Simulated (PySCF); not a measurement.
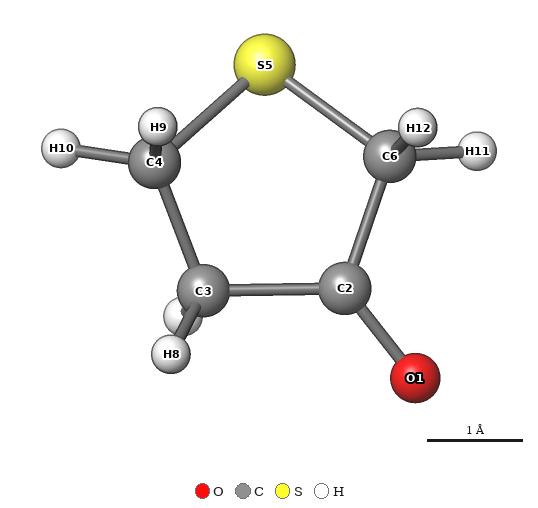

**Figure 1.** The input geometry (ball-and-stick view, seen at a tilt; atoms are numbered from 1 in the order of the input).

## Run report: C4H6OS, NMR shielding calculation

The run: NMR shielding calculation of C4H6OS, SMILES O=C1CCSC1. Method and program: GIAO B3LYP/pcSseg-1 NMR shielding, non-relativistic, gas phase (PySCF 2.14.0).

The geometry comes from this level: GFN2-xTB, MD frame at 4885.5 fs, 600 K. Figures and captions count atoms from 1; the log counts them from 0 in places.

### Input
```
{"job": {"kind": "nmr", "xc": "B3LYP", "basis": "pcSseg-1", "pop": false}, "charge": 0, "multiplicity": 1}
O     -1.465652     1.807541     2.933803
C     -1.077678     2.496118     2.022043
C     -1.909230     3.279162     1.067253
C     -1.047229     4.035208     0.156538
S      0.333619     2.907575    -0.101510
C      0.334166     2.572695     1.625932
H     -2.372957     2.464306     0.503835
H     -2.556694     3.983076     1.624014
H     -0.600780     4.930024     0.523349
H     -1.522734     4.157687    -0.839792
H      0.818940     1.652767     1.905925
H      0.860683     3.301609     2.190873
```

The first line tells a small driver script what to run in PySCF; the rest is the geometry in Å.

Machine: 1 CPU thread, shared host.

Command:
```bash
OMP_NUM_THREADS=1 python <driver script> task.json out
```

### The program's output
```
coarse grid: 10776 points
cycle   1  E = -629.2160503195  dE =  1.135e+00  |g| = 8.198e-01  |ddm| = 3.294e+00
cycle   2  E = -628.7384931596  dE =  4.776e-01  |g| = 1.758e+00  |ddm| = 2.880e+00
cycle   3  E = -629.3407064802  dE = -6.022e-01  |g| = 1.917e-01  |ddm| = 2.299e+00
cycle   4  E = -629.3484274913  dE = -7.721e-03  |g| = 7.445e-02  |ddm| = 2.167e-01
cycle   5  E = -629.3496680785  dE = -1.241e-03  |g| = 1.782e-02  |ddm| = 7.866e-02
cycle   6  E = -629.3497446873  dE = -7.661e-05  |g| = 5.510e-03  |ddm| = 2.894e-02
cycle   7  E = -629.3497507642  dE = -6.077e-06  |g| = 1.338e-03  |ddm| = 5.450e-03
final grid: 100024 points
cycle   8  E = -629.4057832914  dE = -2.375e-05  |g| = 7.196e-03  |ddm| = 1.744e-02
cycle   9  E = -629.4057522365  dE =  3.105e-05  |g| = 1.448e-02  |ddm| = 1.560e-02
cycle  10  E = -629.4057937224  dE = -4.149e-05  |g| = 1.737e-03  |ddm| = 1.165e-02
cycle  11  E = -629.4057943014  dE = -5.790e-07  |g| = 2.116e-04  |ddm| = 1.586e-03
cycle  12  E = -629.4057943116  dE = -1.021e-08  |g| = 8.282e-05  |ddm| = 3.833e-04
cycle  13  E = -629.4057943132  dE = -1.563e-09  |g| = 2.358e-05  |ddm| = 1.242e-04
cycle  14  E = -629.4057943133  dE = -1.270e-10  |g| = 4.412e-06  |ddm| = 2.504e-05
```

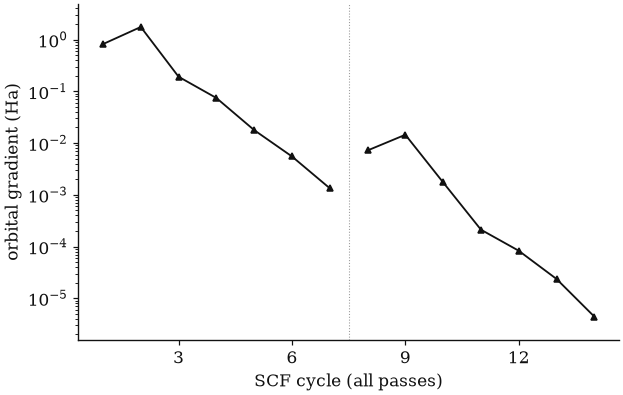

**Figure 2.** Convergence of the self-consistent field: orbital gradient against the SCF cycle. The dotted line marks the change from a coarse to the final integration grid. The first 7 cycles use a coarse grid, the final grid takes over at cycle 8, and the field converges after 14 cycles in all.

```
converged SCF energy = -629.4057943133

GIAO shielding tensors (ppm)
atom      isotropic    diamagn.    paramagn.     s11        s22        s33       span
  0 O     -318.577     401.413    -719.990   -909.491   -409.395    363.156   1272.647
  1 C      -39.164     248.961    -288.125   -111.168    -63.169     56.846    168.014
  2 C      140.124     253.591    -113.466    129.149    139.464    151.760     22.612
  3 C      150.021     263.841    -113.821    130.536    156.633    162.892     32.356
  4 S      522.180    1059.586    -537.406    334.362    465.389    766.788    432.427
  5 C      142.737     256.736    -113.999    122.369    136.251    169.592     47.223
  6 H       29.365      30.731      -1.366     25.178     27.972     34.945      9.767
  7 H       28.839      24.918       3.921     24.047     27.558     34.911     10.864
  8 H       29.093      31.082      -1.989     22.647     28.450     36.180     13.533
  9 H       28.507      31.228      -2.721     24.119     25.748     35.655     11.536
 10 H       29.257      35.153      -5.896     25.569     27.253     34.950      9.381
 11 H       29.422      29.947      -0.525     24.578     27.495     36.194     11.617
```

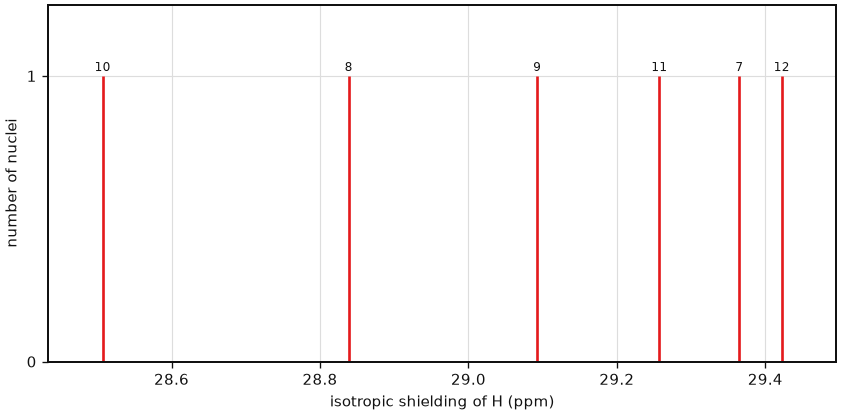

**Figure 3.** Isotropic shieldings of the hydrogen nuclei in this fixed geometry, labelled by atom number; shielding grows to the right, so chemical shift grows to the left. The least shielded is H10 (28.5 ppm), the most shielded H12 (29.4 ppm).

### Results in brief

```tsv
quantity	value
outcome	converged
total energy	−629.405794 hartree
HOMO	−6.47 eV
LUMO	−1.04 eV
dipole moment	2.42 D
isotropic shielding, O	−318.6 ppm
isotropic shielding, C	−39.2 to 150.0 ppm
isotropic shielding, S	522.2 ppm
isotropic shielding, H	28.5 to 29.4 ppm
wall time	10 s
peak memory	0.79 GiB
```

Hardware used: one thread of AMD EPYC 7B13. The machine was shared with other jobs.
